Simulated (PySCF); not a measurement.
# C4H9Ga: core binding energies at several levels of theory, part 2 of 3

PySCF 2.14.0. Atoms count from 0. Earlier steps stand in the parts before.

**6. X-ray photoelectron lines: PBE, X2C**

The job: settings as JSON, then the geometry in Å.

```
{"job": {"kind": "xps", "xc": "PBE"}, "charge": 0, "multiplicity": 1}
C     -2.410616     0.252520     0.502100
C     -1.604512    -0.866360    -0.067883
C     -0.277837    -0.880239    -0.300318
Ga     0.999853     0.556919     0.048602
C      2.898500     0.285646    -0.400797
H     -3.198344     0.562625    -0.205386
H     -1.795672     1.130165     0.744900
H     -2.932709    -0.072534     1.417937
H     -2.190675    -1.765088    -0.316797
H      0.118974    -1.811007    -0.728773
H      0.537739     1.914217     0.707524
H      3.395719     1.231006    -0.665014
H      3.426415    -0.124157     0.477534
H      3.029520    -0.430591    -1.226049
```

Level: delta-SCF UKS PBE, pcX-2 on the ionised atom, pcseg-1 elsewhere, spin-free X2C.

The log of the run:

```text
ground state, core basis on atom 0 (C), 159 functions
  cycle   1  E = -2097.00165280  |g| = 6.53e-01
  cycle   2  E = -2096.80248668  |g| = 1.03e+00
  cycle   3  E = -2097.11789318  |g| = 8.49e-02
  cycle   4  E = -2097.12011263  |g| = 4.27e-02
  cycle   5  E = -2097.12057197  |g| = 1.14e-02
  cycle   6  E = -2097.12060964  |g| = 3.59e-03
  cycle   7  E = -2097.12061415  |g| = 1.56e-03
  cycle   8  E = -2097.12061510  |g| = 7.01e-04
  cycle   9  E = -2097.12061649  |g| = 1.50e-04
  E(ground) = -2097.12476292 Eh
hole in C 1s of atom 0
  cycle   1  E = -2085.91567953  |g| = 1.52e+00
  cycle   2  E = -2084.28862788  |g| = 2.31e+00
  cycle   3  E = -2086.27797766  |g| = 5.63e-01
  cycle   4  E = -2086.25541996  |g| = 6.15e-01
  cycle   5  E = -2086.46536782  |g| = 9.92e-02
  cycle   6  E = -2086.46845393  |g| = 6.02e-02
  cycle   7  E = -2086.47041868  |g| = 9.10e-03
  cycle   8  E = -2086.47046059  |g| = 2.87e-03
  cycle   9  E = -2086.47046572  |g| = 9.30e-04
  cycle  10  E = -2086.47046614  |g| = 3.40e-04
  E(ion) = -2086.47464149 Eh   <S^2> = 0.7602   hole on atom = 1.000   binding energy = 289.805 eV
ground state, core basis on atom 1 (C), 159 functions
  cycle   1  E = -2097.12218680  |g| = 7.33e-02
  cycle   2  E = -2097.12186808  |g| = 3.83e-02
  cycle   3  E = -2097.12119448  |g| = 6.23e-02
  cycle   4  E = -2097.12223803  |g| = 1.01e-02
  cycle   5  E = -2097.12226943  |g| = 7.58e-04
  cycle   6  E = -2097.12226651  |g| = 2.66e-04
  E(ground) = -2097.12660925 Eh
hole in C 1s of atom 1
  cycle   1  E = -2085.90052590  |g| = 1.53e+00
  cycle   2  E = -2083.43616823  |g| = 2.44e+00
  cycle   3  E = -2086.13285662  |g| = 7.33e-01
  cycle   4  E = -2086.32134771  |g| = 5.60e-01
  cycle   5  E = -2086.44755656  |g| = 2.40e-01
  cycle   6  E = -2086.47525479  |g| = 7.60e-02
  cycle   7  E = -2086.47836983  |g| = 1.85e-02
  cycle   8  E = -2086.47858207  |g| = 5.49e-03
  cycle   9  E = -2086.47860061  |g| = 1.40e-03
  cycle  10  E = -2086.47860366  |g| = 7.95e-04
  cycle  11  E = -2086.47860520  |g| = 4.45e-04
  E(ion) = -2086.48284124 Eh   <S^2> = 0.7771   hole on atom = 1.000   binding energy = 289.632 eV
ground state, core basis on atom 2 (C), 159 functions
  cycle   1  E = -2097.12252113  |g| = 7.49e-02
  cycle   2  E = -2097.12147789  |g| = 6.63e-02
  cycle   3  E = -2097.12128811  |g| = 7.08e-02
  cycle   4  E = -2097.12268227  |g| = 3.67e-03
  cycle   5  E = -2097.12268645  |g| = 5.68e-04
  cycle   6  E = -2097.12268623  |g| = 1.72e-04
  E(ground) = -2097.12681030 Eh
hole in C 1s of atom 2
  cycle   1  E = -2085.92821668  |g| = 1.53e+00
  cycle   2  E = -2083.88661720  |g| = 2.36e+00
  cycle   3  E = -2086.28663886  |g| = 6.09e-01
  cycle   4  E = -2086.40578932  |g| = 4.69e-01
  cycle   5  E = -2086.50169379  |g| = 1.79e-01
  cycle   6  E = -2086.51648806  |g| = 3.98e-02
  cycle   7  E = -2086.51729618  |g| = 1.22e-02
  cycle   8  E = -2086.51739190  |g| = 3.36e-03
  cycle   9  E = -2086.51740205  |g| = 1.58e-03
  cycle  10  E = -2086.51740488  |g| = 6.48e-04
  cycle  11  E = -2086.51740418  |g| = 2.36e-04
  E(ion) = -2086.52159146 Eh   <S^2> = 0.7711   hole on atom = 1.000   binding energy = 288.583 eV
ground state, core basis on atom 4 (C), 159 functions
  cycle   1  E = -2097.12098431  |g| = 7.29e-02
  cycle   2  E = -2097.12063924  |g| = 4.08e-02
  cycle   3  E = -2097.12017790  |g| = 5.72e-02
  cycle   4  E = -2097.12104499  |g| = 1.20e-02
  cycle   5  E = -2097.12108965  |g| = 1.05e-03
  cycle   6  E = -2097.12109279  |g| = 1.68e-04
  E(ground) = -2097.12549729 Eh
hole in C 1s of atom 4
  cycle   1  E = -2085.93391174  |g| = 1.52e+00
  cycle   2  E = -2084.89942937  |g| = 2.03e+00
  cycle   3  E = -2086.42254052  |g| = 3.93e-01
  cycle   4  E = -2086.41320573  |g| = 3.71e-01
  cycle   5  E = -2086.50189388  |g| = 7.50e-02
  cycle   6  E = -2086.50453548  |g| = 3.98e-02
  cycle   7  E = -2086.50535745  |g| = 1.14e-02
  cycle   8  E = -2086.50543123  |g| = 2.31e-03
  cycle   9  E = -2086.50543557  |g| = 7.36e-04
  cycle  10  E = -2086.50543509  |g| = 2.73e-04
  E(ion) = -2086.50977029 Eh   <S^2> = 0.7610   hole on atom = 1.000   binding energy = 288.869 eV
```

It took 31 s on 1 thread of Arm Neoverse N1, shared host; peak memory 0.55 GiB.

The holes in one table. −ε is the ground-state orbital energy:

| hole | stands for | environment | ΔSCF (eV) | −ε (eV) | ⟨S²⟩ |
| --- | --- | --- | --- | --- | --- |
| C1s on C0 | C0 | allylic methyl carbon | 289.80 | 269.0 | 0.760 |
| C1s on C1 | C1 | alkene CH | 289.63 | 269.5 | 0.777 |
| C1s on C2 | C2 | alkene CH | 288.58 | 268.7 | 0.771 |
| C1s on C4 | C4 | methyl carbon bonded to Ga | 288.87 | 268.5 | 0.761 |

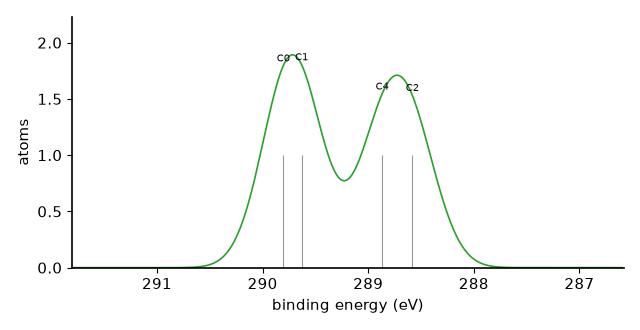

The C1s photoelectron lines, weighted by the number of atoms. Lines are broadened to a width of 0.60 eV (Gaussian).

**7. Core-electron binding energies: HF, X2C**

Settings changed since step 6:

```diff
@@ -1,2 +1,2 @@
-{"job": {"kind": "xps", "xc": "PBE"}, "charge": 0, "multiplicity": 1}
+{"job": {"kind": "xps", "xc": "HF"}, "charge": 0, "multiplicity": 1}
 C     -2.410616     0.252520     0.502100
```

Level: delta-SCF UKS HF, pcX-2 on the ionised atom, pcseg-1 elsewhere, spin-free X2C.

The log of the run:

```text
ground state, core basis on atom 0 (C), 159 functions
  cycle   1  E = -2094.79463442  |g| = 3.53e-01
  cycle   2  E = -2094.84396640  |g| = 1.13e-01
  cycle   3  E = -2094.84829345  |g| = 5.91e-02
  cycle   4  E = -2094.84929668  |g| = 6.19e-03
  cycle   5  E = -2094.84931342  |g| = 1.81e-03
  cycle   6  E = -2094.84931509  |g| = 5.38e-04
  cycle   7  E = -2094.84931524  |g| = 1.37e-04
  E(ground) = -2094.84931524 Eh
hole in C 1s of atom 0
  cycle   1  E = -2083.61957161  |g| = 1.49e+00
  cycle   2  E = -2083.98272407  |g| = 7.43e-01
  cycle   3  E = -2084.16488272  |g| = 1.08e-01
  cycle   4  E = -2084.17002389  |g| = 3.10e-02
  cycle   5  E = -2084.17068833  |g| = 1.62e-02
  cycle   6  E = -2084.17118790  |g| = 8.64e-03
  cycle   7  E = -2084.17137737  |g| = 3.32e-03
  cycle   8  E = -2084.17140440  |g| = 2.08e-03
  cycle   9  E = -2084.17142097  |g| = 1.79e-03
  cycle  10  E = -2084.17143607  |g| = 1.75e-03
  cycle  11  E = -2084.17144748  |g| = 1.75e-03
  cycle  12  E = -2084.17145040  |g| = 1.75e-03
  cycle  13  E = -2084.17141831  |g| = 1.74e-03
  cycle  14  E = -2084.17061580  |g| = 5.38e-03
  cycle  15  E = -2084.17027974  |g| = 8.65e-03
  cycle  16  E = -2084.16969324  |g| = 1.02e-02
  cycle  17  E = -2084.17155275  |g| = 2.61e-03
  cycle  18  E = -2084.17175891  |g| = 3.92e-03
  cycle  19  E = -2084.17177180  |g| = 3.95e-03
  cycle  20  E = -2084.17174591  |g| = 3.02e-03
  cycle  21  E = -2084.17176494  |g| = 2.91e-03
  cycle  22  E = -2084.17172147  |g| = 2.81e-03
  cycle  23  E = -2084.17185104  |g| = 3.55e-04
  cycle  24  E = -2084.17185467  |g| = 2.99e-04
  E(ion) = -2084.17185467 Eh   <S^2> = 0.8667   hole on atom = 1.000   binding energy = 290.549 eV
ground state, core basis on atom 1 (C), 159 functions
  cycle   1  E = -2094.85225900  |g| = 2.64e-02
  cycle   2  E = -2094.85233267  |g| = 4.18e-03
  cycle   3  E = -2094.85233753  |g| = 2.00e-03
  cycle   4  E = -2094.85233856  |g| = 3.49e-04
  E(ground) = -2094.85233856 Eh
hole in C 1s of atom 1
  cycle   1  E = -2083.60129774  |g| = 1.49e+00
  cycle   2  E = -2083.88722028  |g| = 9.31e-01
  cycle   3  E = -2084.17594262  |g| = 1.39e-01
  cycle   4  E = -2084.18624238  |g| = 4.40e-02
  cycle   5  E = -2084.18795734  |g| = 2.50e-02
  cycle   6  E = -2084.18979183  |g| = 1.86e-02
  cycle   7  E = -2084.19150258  |g| = 1.57e-02
  cycle   8  E = -2084.19316580  |g| = 1.24e-02
  cycle   9  E = -2084.19484484  |g| = 5.02e-03
  cycle  10  E = -2084.19494004  |g| = 1.75e-03
  cycle  11  E = -2084.19495409  |g| = 7.21e-04
  cycle  12  E = -2084.19495456  |g| = 2.45e-04
  E(ion) = -2084.19495456 Eh   <S^2> = 1.0593   hole on atom = 1.000   binding energy = 290.002 eV
ground state, core basis on atom 2 (C), 159 functions
  cycle   1  E = -2094.85292109  |g| = 2.79e-02
  cycle   2  E = -2094.85300656  |g| = 7.15e-03
  cycle   3  E = -2094.85301621  |g| = 3.75e-03
  cycle   4  E = -2094.85301971  |g| = 2.70e-04
  E(ground) = -2094.85301971 Eh
hole in C 1s of atom 2
  cycle   1  E = -2083.64183639  |g| = 1.50e+00
  cycle   2  E = -2083.93462048  |g| = 9.23e-01
  cycle   3  E = -2084.22334088  |g| = 1.29e-01
  cycle   4  E = -2084.23143005  |g| = 3.56e-02
  cycle   5  E = -2084.23253931  |g| = 2.02e-02
  cycle   6  E = -2084.23366403  |g| = 1.36e-02
  cycle   7  E = -2084.23457876  |g| = 9.41e-03
  cycle   8  E = -2084.23514906  |g| = 5.68e-03
  cycle   9  E = -2084.23540373  |g| = 2.64e-03
  cycle  10  E = -2084.23544613  |g| = 9.19e-04
  cycle  11  E = -2084.23544928  |g| = 3.20e-04
  E(ion) = -2084.23544928 Eh   <S^2> = 0.8963   hole on atom = 1.000   binding energy = 288.919 eV
ground state, core basis on atom 4 (C), 159 functions
  cycle   1  E = -2094.85044502  |g| = 2.90e-02
  cycle   2  E = -2094.85056113  |g| = 6.90e-03
  cycle   3  E = -2094.85057288  |g| = 3.16e-03
  cycle   4  E = -2094.85057571  |g| = 4.88e-04
  E(ground) = -2094.85057571 Eh
hole in C 1s of atom 4
  cycle   1  E = -2083.64631786  |g| = 1.49e+00
  cycle   2  E = -2084.00616020  |g| = 7.82e-01
  cycle   3  E = -2084.20798079  |g| = 9.78e-02
  cycle   4  E = -2084.21227078  |g| = 2.11e-02
  cycle   5  E = -2084.21290182  |g| = 1.32e-02
  cycle   6  E = -2084.21324099  |g| = 6.62e-03
  cycle   7  E = -2084.21334354  |g| = 2.22e-03
  cycle   8  E = -2084.21335478  |g| = 6.28e-04
  cycle   9  E = -2084.21335543  |g| = 2.44e-04
  E(ion) = -2084.21335543 Eh   <S^2> = 0.7864   hole on atom = 1.000   binding energy = 289.454 eV
```

Wall time 46 s (1 thread of Arm Neoverse N1, shared host); peak memory 0.63 GiB.

The holes in one table. −ε is the ground-state orbital energy:

| hole | stands for | environment | ΔSCF (eV) | −ε (eV) | ⟨S²⟩ |
| --- | --- | --- | --- | --- | --- |
| C1s on C0 | C0 | allylic methyl carbon | 290.55 (doubtful) | 305.6 | 0.867 |
| C1s on C1 | C1 | alkene CH | 290.00 (doubtful) | 306.2 | 1.059 |
| C1s on C2 | C2 | alkene CH | 288.92 (doubtful) | 305.1 | 0.896 |
| C1s on C4 | C4 | methyl carbon bonded to Ga | 289.45 | 304.9 | 0.786 |

Doubtful: the ion did not converge, its hole moved, or its ⟨S²⟩ is well above 0.75.

**8. X-ray photoelectron lines: SCAN, X2C**

Settings changed since step 7:

```diff
@@ -1,2 +1,2 @@
-{"job": {"kind": "xps", "xc": "HF"}, "charge": 0, "multiplicity": 1}
+{"job": {"kind": "xps", "basis": "pcX-1"}, "charge": 0, "multiplicity": 1}
 C     -2.410616     0.252520     0.502100
```

With the program's defaults for keys left out, this is: delta-SCF UKS SCAN, pcX-1 on the ionised atom, pcseg-1 elsewhere, spin-free X2C.

The log of the run:

```text
ground state, core basis on atom 0 (C), 138 functions
  cycle   1  E = -2097.35024499  |g| = 5.95e-01
  cycle   2  E = -2097.25713096  |g| = 7.98e-01
  cycle   3  E = -2097.44750538  |g| = 5.59e-02
  cycle   4  E = -2097.44844807  |g| = 3.23e-02
  cycle   5  E = -2097.44871387  |g| = 1.28e-02
  cycle   6  E = -2097.44875993  |g| = 5.35e-03
  cycle   7  E = -2097.44876397  |g| = 1.55e-03
  cycle   8  E = -2097.44876791  |g| = 4.36e-04
  E(ground) = -2097.71331679 Eh
hole in C 1s of atom 0
  cycle   1  E = -2086.21022615  |g| = 1.50e+00
  cycle   2  E = -2085.38401282  |g| = 1.86e+00
  cycle   3  E = -2086.64138969  |g| = 4.81e-01
  cycle   4  E = -2086.66039982  |g| = 4.31e-01
  cycle   5  E = -2086.76670289  |g| = 6.11e-02
  cycle   6  E = -2086.76807780  |g| = 2.94e-02
  cycle   7  E = -2086.76855421  |g| = 6.69e-03
  cycle   8  E = -2086.76858409  |g| = 2.98e-03
  cycle   9  E = -2086.76859197  |g| = 1.51e-03
  cycle  10  E = -2086.76859562  |g| = 9.10e-04
  cycle  11  E = -2086.76859872  |g| = 6.61e-04
  cycle  12  E = -2086.76860142  |g| = 5.39e-04
  cycle  13  E = -2086.76860335  |g| = 3.85e-04
  E(ion) = -2087.03230743 Eh   <S^2> = 0.7682   hole on atom = 1.000   binding energy = 290.645 eV
ground state, core basis on atom 1 (C), 138 functions
  cycle   1  E = -2097.44890083  |g| = 4.72e-02
  cycle   2  E = -2097.44810242  |g| = 7.17e-02
  cycle   3  E = -2097.44933436  |g| = 1.64e-02
  cycle   4  E = -2097.44940483  |g| = 4.96e-03
  cycle   5  E = -2097.44941432  |g| = 9.35e-04
  cycle   6  E = -2097.44941209  |g| = 2.65e-04
  E(ground) = -2097.71419735 Eh
hole in C 1s of atom 1
  cycle   1  E = -2086.19169839  |g| = 1.51e+00
  cycle   2  E = -2084.14535429  |g| = 2.19e+00
  cycle   3  E = -2086.45130255  |g| = 7.09e-01
  cycle   4  E = -2086.69217433  |g| = 4.07e-01
  cycle   5  E = -2086.75204014  |g| = 2.16e-01
  cycle   6  E = -2086.77532269  |g| = 5.05e-02
  cycle   7  E = -2086.77680885  |g| = 1.44e-02
  cycle   8  E = -2086.77698066  |g| = 5.84e-03
  cycle   9  E = -2086.77704107  |g| = 3.41e-03
  cycle  10  E = -2086.77707682  |g| = 2.17e-03
  cycle  11  E = -2086.77709792  |g| = 1.65e-03
  cycle  12  E = -2086.77710792  |g| = 1.03e-03
  cycle  13  E = -2086.77710937  |g| = 3.67e-04
  E(ion) = -2087.04107669 Eh   <S^2> = 0.8209   hole on atom = 1.000   binding energy = 290.430 eV
ground state, core basis on atom 2 (C), 138 functions
  cycle   1  E = -2097.44871189  |g| = 5.77e-02
  cycle   2  E = -2097.44529403  |g| = 1.24e-01
  cycle   3  E = -2097.44950999  |g| = 7.02e-03
  cycle   4  E = -2097.44952440  |g| = 3.50e-03
  cycle   5  E = -2097.44952808  |g| = 6.88e-04
  cycle   6  E = -2097.44952933  |g| = 1.74e-04
  E(ground) = -2097.71403760 Eh
hole in C 1s of atom 2
  cycle   1  E = -2086.22277881  |g| = 1.51e+00
  cycle   2  E = -2085.22472123  |g| = 1.96e+00
  cycle   3  E = -2086.70589794  |g| = 4.68e-01
  cycle   4  E = -2086.78148473  |g| = 2.49e-01
  cycle   5  E = -2086.81306927  |g| = 6.96e-02
  cycle   6  E = -2086.81571472  |g| = 1.74e-02
  cycle   7  E = -2086.81586667  |g| = 5.77e-03
  cycle   8  E = -2086.81589422  |g| = 2.55e-03
  cycle   9  E = -2086.81590276  |g| = 1.81e-03
  cycle  10  E = -2086.81590641  |g| = 8.22e-04
  cycle  11  E = -2086.81590704  |g| = 3.07e-04
  E(ion) = -2087.07991271 Eh   <S^2> = 0.7862   hole on atom = 1.000   binding energy = 289.369 eV
ground state, core basis on atom 4 (C), 138 functions
  cycle   1  E = -2097.44796790  |g| = 4.70e-02
  cycle   2  E = -2097.44644329  |g| = 8.56e-02
  cycle   3  E = -2097.44847886  |g| = 1.16e-02
  cycle   4  E = -2097.44850734  |g| = 6.60e-03
  cycle   5  E = -2097.44851801  |g| = 4.90e-04
  E(ground) = -2097.71322714 Eh
hole in C 1s of atom 4
  cycle   1  E = -2086.23031781  |g| = 1.50e+00
  cycle   2  E = -2085.61801776  |g| = 1.74e+00
  cycle   3  E = -2086.74593363  |g| = 3.49e-01
  cycle   4  E = -2086.76684589  |g| = 2.35e-01
  cycle   5  E = -2086.80204259  |g| = 5.71e-02
  cycle   6  E = -2086.80369239  |g| = 2.87e-02
  cycle   7  E = -2086.80414415  |g| = 5.60e-03
  cycle   8  E = -2086.80416803  |g| = 2.11e-03
  cycle   9  E = -2086.80416925  |g| = 7.68e-04
  cycle  10  E = -2086.80417158  |g| = 4.25e-04
  E(ion) = -2087.06785674 Eh   <S^2> = 0.7678   hole on atom = 1.000   binding energy = 289.675 eV
```

Wall time 40 s (1 thread of Arm Neoverse N1, shared host); peak memory 0.44 GiB.

The holes in one table. −ε is the ground-state orbital energy:

| hole | stands for | environment | ΔSCF (eV) | −ε (eV) | ⟨S²⟩ |
| --- | --- | --- | --- | --- | --- |
| C1s on C0 | C0 | allylic methyl carbon | 290.65 | 273.5 | 0.768 |
| C1s on C1 | C1 | alkene CH | 290.43 | 274.0 | 0.821 |
| C1s on C2 | C2 | alkene CH | 289.37 | 273.1 | 0.786 |
| C1s on C4 | C4 | methyl carbon bonded to Ga | 289.68 | 272.9 | 0.768 |

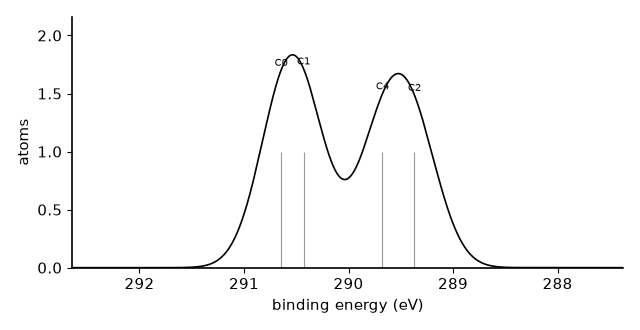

The C1s photoelectron lines, weighted by the number of atoms. Lines are broadened to a width of 0.60 eV (Gaussian).

**9. X-ray photoelectron lines: SCAN, X2C**

Settings changed since step 8:

```diff
@@ -1,2 +1,2 @@
-{"job": {"kind": "xps", "basis": "pcX-1"}, "charge": 0, "multiplicity": 1}
+{"job": {"kind": "xps", "basis": "def2-TZVP"}, "charge": 0, "multiplicity": 1}
 C     -2.410616     0.252520     0.502100
```

Level: delta-SCF UKS SCAN, def2-TZVP on the ionised atom, pcseg-1 elsewhere, spin-free X2C.

The log of the run:

```text
ground state, core basis on atom 0 (C), 145 functions
  cycle   1  E = -2097.36562491  |g| = 6.01e-01
  cycle   2  E = -2097.26846829  |g| = 8.11e-01
  cycle   3  E = -2097.46525464  |g| = 5.78e-02
  cycle   4  E = -2097.46630949  |g| = 3.07e-02
  cycle   5  E = -2097.46657256  |g| = 8.63e-03
  cycle   6  E = -2097.46659444  |g| = 2.82e-03
  cycle   7  E = -2097.46659632  |g| = 1.53e-03
  cycle   8  E = -2097.46659485  |g| = 5.72e-04
  cycle   9  E = -2097.46659336  |g| = 1.31e-04
  E(ground) = -2097.73157715 Eh
hole in C 1s of atom 0
  cycle   1  E = -2086.22646193  |g| = 1.47e+00
  cycle   2  E = -2085.39181988  |g| = 1.75e+00
  cycle   3  E = -2086.61633624  |g| = 5.24e-01
  cycle   4  E = -2086.66551171  |g| = 4.30e-01
  cycle   5  E = -2086.77047118  |g| = 6.13e-02
  cycle   6  E = -2086.77185724  |g| = 3.17e-02
  cycle   7  E = -2086.77240926  |g| = 6.99e-03
  cycle   8  E = -2086.77244713  |g| = 3.13e-03
  cycle   9  E = -2086.77245255  |g| = 1.60e-03
  cycle  10  E = -2086.77245672  |g| = 9.53e-04
  cycle  11  E = -2086.77246044  |g| = 6.87e-04
  cycle  12  E = -2086.77246098  |g| = 5.74e-04
  cycle  13  E = -2086.77246650  |g| = 4.35e-04
  E(ion) = -2087.03625881 Eh   <S^2> = 0.7671   hole on atom = 1.000   binding energy = 291.034 eV
ground state, core basis on atom 1 (C), 145 functions
  cycle   1  E = -2097.46823323  |g| = 2.33e-02
  cycle   2  E = -2097.46806800  |g| = 3.38e-02
  cycle   3  E = -2097.46834311  |g| = 8.31e-03
  cycle   4  E = -2097.46836371  |g| = 3.34e-03
  cycle   5  E = -2097.46836550  |g| = 2.96e-04
  E(ground) = -2097.73366698 Eh
hole in C 1s of atom 1
  cycle   1  E = -2086.20950725  |g| = 1.47e+00
  cycle   2  E = -2084.15725335  |g| = 2.07e+00
  cycle   3  E = -2086.39813981  |g| = 7.68e-01
  cycle   4  E = -2086.71468808  |g| = 3.63e-01
  cycle   5  E = -2086.75280770  |g| = 2.29e-01
  cycle   6  E = -2086.77999663  |g| = 5.17e-02
  cycle   7  E = -2086.78157410  |g| = 1.48e-02
  cycle   8  E = -2086.78175940  |g| = 6.19e-03
  cycle   9  E = -2086.78182115  |g| = 3.73e-03
  cycle  10  E = -2086.78186923  |g| = 2.71e-03
  cycle  11  E = -2086.78189729  |g| = 2.08e-03
  cycle  12  E = -2086.78191716  |g| = 1.36e-03
  cycle  13  E = -2086.78192439  |g| = 4.82e-04
  E(ion) = -2087.04595879 Eh   <S^2> = 0.8244   hole on atom = 1.000   binding energy = 290.827 eV
ground state, core basis on atom 2 (C), 145 functions
  cycle   1  E = -2097.46901353  |g| = 2.96e-02
  cycle   2  E = -2097.46824466  |g| = 6.06e-02
  cycle   3  E = -2097.46922898  |g| = 6.53e-03
  cycle   4  E = -2097.46923789  |g| = 2.17e-03
  cycle   5  E = -2097.46924273  |g| = 4.60e-04
  E(ground) = -2097.73398901 Eh
hole in C 1s of atom 2
  cycle   1  E = -2086.24095791  |g| = 1.47e+00
  cycle   2  E = -2085.28588384  |g| = 1.81e+00
  cycle   3  E = -2086.66161983  |g| = 5.46e-01
  cycle   4  E = -2086.78535494  |g| = 2.46e-01
  cycle   5  E = -2086.81589849  |g| = 8.07e-02
  cycle   6  E = -2086.81950649  |g| = 2.10e-02
  cycle   7  E = -2086.81972096  |g| = 5.74e-03
  cycle   8  E = -2086.81975724  |g| = 3.04e-03
  cycle   9  E = -2086.81976823  |g| = 2.12e-03
  cycle  10  E = -2086.81977436  |g| = 1.21e-03
  cycle  11  E = -2086.81977728  |g| = 4.52e-04
  E(ion) = -2087.08375739 Eh   <S^2> = 0.7854   hole on atom = 1.000   binding energy = 289.808 eV
ground state, core basis on atom 4 (C), 145 functions
  cycle   1  E = -2097.46735935  |g| = 2.03e-02
  cycle   2  E = -2097.46708712  |g| = 3.60e-02
  cycle   3  E = -2097.46745364  |g| = 6.13e-03
  cycle   4  E = -2097.46745955  |g| = 3.04e-03
  cycle   5  E = -2097.46746338  |g| = 6.15e-04
  cycle   6  E = -2097.46746103  |g| = 1.25e-04
  E(ground) = -2097.73245014 Eh
hole in C 1s of atom 4
  cycle   1  E = -2086.24732178  |g| = 1.46e+00
  cycle   2  E = -2085.67999977  |g| = 1.58e+00
  cycle   3  E = -2086.72664310  |g| = 3.95e-01
  cycle   4  E = -2086.76987279  |g| = 2.35e-01
  cycle   5  E = -2086.80513894  |g| = 5.18e-02
  cycle   6  E = -2086.80647070  |g| = 2.84e-02
  cycle   7  E = -2086.80690971  |g| = 5.73e-03
  cycle   8  E = -2086.80693375  |g| = 2.11e-03
  cycle   9  E = -2086.80693753  |g| = 7.62e-04
  cycle  10  E = -2086.80693828  |g| = 4.19e-04
  E(ion) = -2087.07060553 Eh   <S^2> = 0.7666   hole on atom = 1.000   binding energy = 290.124 eV
```

Wall time 45 s (1 thread of Arm Neoverse N1, shared host); peak memory 0.47 GiB.

Binding energies by hole, beside the orbital energy of the ground state; the difference holds orbital relaxation and, for a density functional, its self-interaction error:

| hole | stands for | environment | ΔSCF (eV) | −ε (eV) | ⟨S²⟩ |
| --- | --- | --- | --- | --- | --- |
| C1s on C0 | C0 | allylic methyl carbon | 291.03 | 273.5 | 0.767 |
| C1s on C1 | C1 | alkene CH | 290.83 | 274.0 | 0.824 |
| C1s on C2 | C2 | alkene CH | 289.81 | 273.2 | 0.785 |
| C1s on C4 | C4 | methyl carbon bonded to Ga | 290.12 | 272.9 | 0.767 |

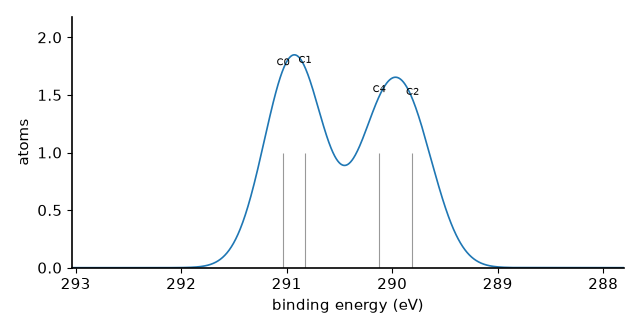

The C1s photoelectron lines, weighted by the number of atoms. Lines are broadened to a width of 0.60 eV (Gaussian).

(Part 2 of 3 ends here.)
